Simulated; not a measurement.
CH₆Si···F₂H···H

```xyz
12

Si   -0.6038   -0.5379   -0.1744
H     0.6116   -1.2319    0.7509
H    -0.4297   -1.8734   -0.8478
H    -1.9960   -0.6277    0.3160
C    -0.0697    0.6647   -1.4867
H     0.4518    0.6628    1.8620
F    -0.4430    0.8722    1.1682
H     0.9949   -0.7201    1.4220
F     1.3270    0.1104    2.2881
H    -0.4811    0.3463   -2.4474
H    -0.3818    1.6849   -1.2706
H     1.0199    0.6497   -1.5803
```

A transition-state structure; geometry: PBE0-D4/def2-TZVP.

Method: RKS PBE0-D4/def2-TZVPP.

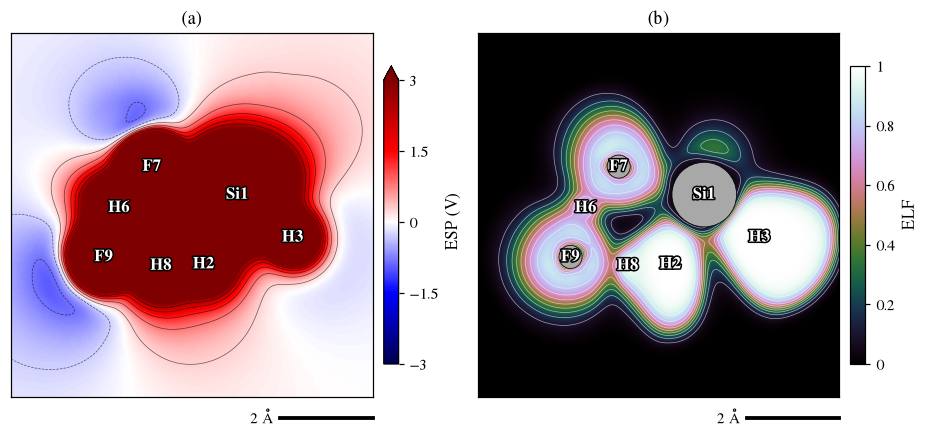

Figure 1. (a) molecular electrostatic potential; (b) electron localisation function on the plane of atoms H2, Si1 and H3. Grey discs cover the atomic cores in the ELF map.

> Describe what can be read from this map.

- Atoms in the plane: Si, H and F.
- H2···H8 (0.93 Å): the ELF is about 1 at the midpoint.
- F9···H6 (1.12 Å): the ELF peaks at about 0.85 between the atoms.
- Si–H (1.51 Å): the ELF climbs to about 1 towards the hydrogen, as it does in any bond to H.
- The ELF also peaks beside F9 and F7, away from the bonds: lone-pair regions.
- Outside the dense part of the complex the potential is most negative (−1.0 V) near F9.

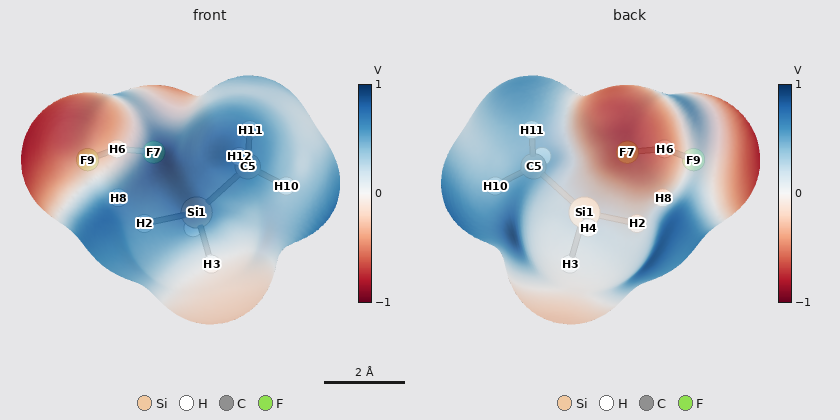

Figure 2. The electrostatic potential painted on the density surface at 0.001 e/bohr³, seen from the front and from behind; red is negative and blue positive.

> Where is the surface potential most negative and most positive?

The most negative region (about −0.8 V) lies over F9, the most positive (about +0.9 V) over Si1, C5 and H8.

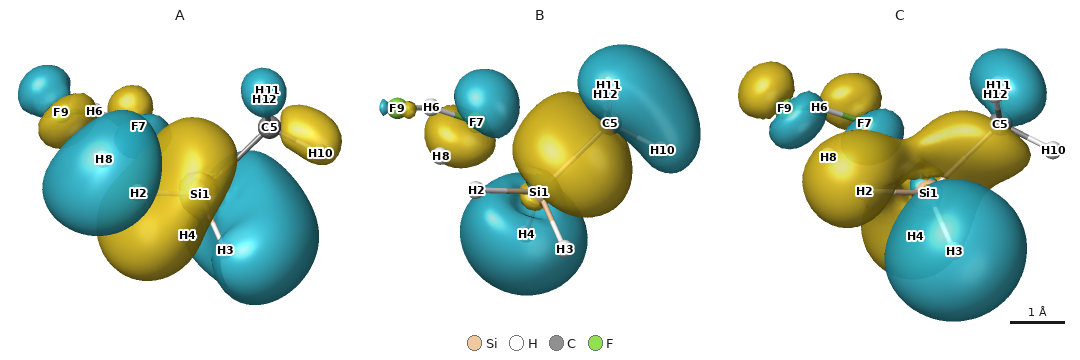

Figure 3. Three frontier orbitals at ±0.08 Å⁻³ᐟ² (yellow and cyan are the two phases), in no order.

> Which picture is the HOMO−1, the HOMO and the LUMO?

B is the HOMO−1 (−9.60 eV). It lies mainly on C5 (about 30 %), Si1 (about 30 %), H4 (about 15 %) and F7 (about 10 %). C is the HOMO (−8.39 eV). It lies mainly on H3 (about 35 %), Si1 (about 30 %), H4 (about 10 %) and C5 (about 5 %). A is the LUMO (−0.53 eV). By Hirshfeld shares it lies mainly on Si1 (about 45 %), H8 (about 15 %), H2 (about 10 %), F9 (about 5 %), H3 (about 5 %) and H4 (about 5 %).

> What is the HOMO–LUMO gap?

7.86 eV between the orbital energies.

Time and hardware: the PBE0-D4/def2-TZVPP run behind this (12 atoms in its input) took 2.5 s of wall time on 4 threads of Arm Neoverse V1. The command was `dft run in.yaml --threads 4 --pin off --events-out ev --progress --plain --max-ram 9574MiB`. The host was shared, and the program was a development build.
